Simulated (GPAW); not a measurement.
# What passes: Ru chain with two Na atoms in line

The transmission of a Ru chain with two Na atoms in line, at zero bias (PBE in GPAW, DZP basis). The grey steps count the channels that the perfect lead has open at each energy, the most that could pass. The atoms stand where they were built, without relaxation. Both spins are treated alike.

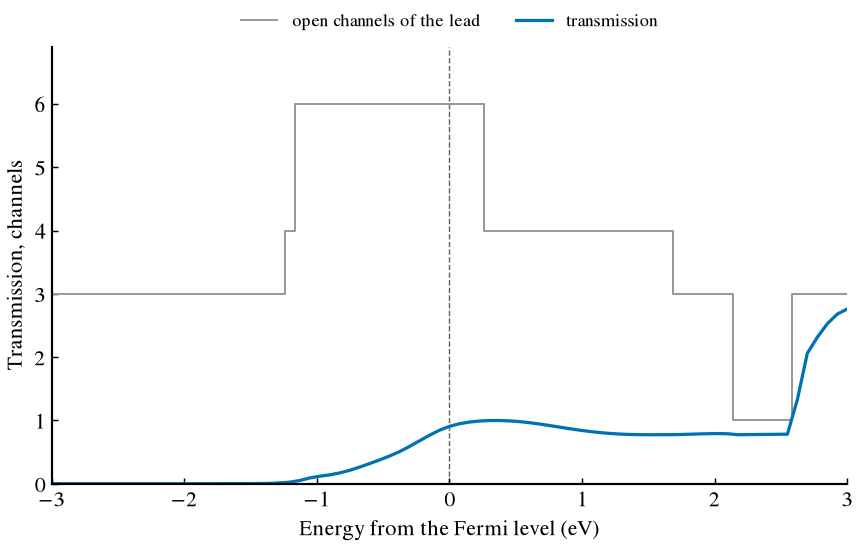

At the Fermi level the lead offers six channels for each spin, of which 0.905 gets through. That makes a conductance of 0.905 G₀ (G₀ = 2e²/h). The leads are straight, evenly spaced chains, which a free chain of such atoms needn't be.

Values given without a source come from calculations.

Measured cost: 7.1 min on 1 thread of Arm Neoverse N1, shared host (GPAW, transmission, PBE, LCAO, NaRu7, 16 atoms, k-mesh 1×1×2, basis dzp, transverse mesh 1×1).
